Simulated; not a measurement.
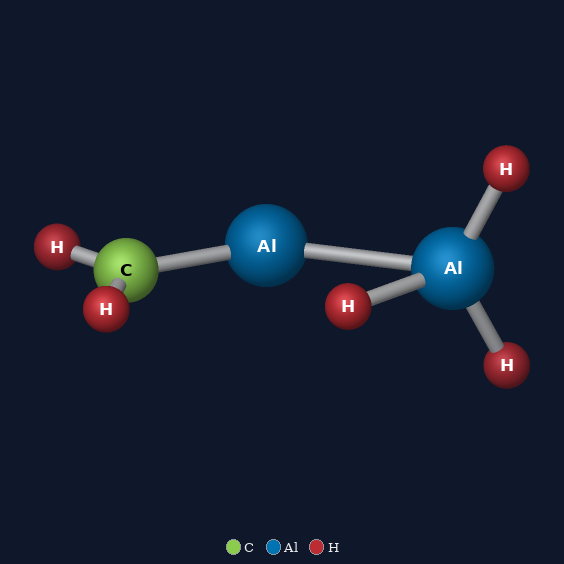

State: neutral, doublet. The computed structure is the end point of a PBE0-D4/def2-TZVP optimisation. No frequency run is at hand to confirm it as a minimum. Level of theory: UKS PBE0-D4/def2-TZVPP.

Question: Give the dispersion correction at this level.

Answer: −11.2 kJ/mol.

Question: What is the HOMO energy (Kohn–Sham orbital)?

Answer: −6.29 eV.

Question: Estimate the ⟨S²⟩ of the determinant.

Answer: 0.755.

A run of the PBE0-D4/def2-TZVPP calculation behind this (8 atoms in its input) took 5.5 s (wall time) on 2 threads of Arm Neoverse V2. The host was shared, so the time is rough. The program was a development build.
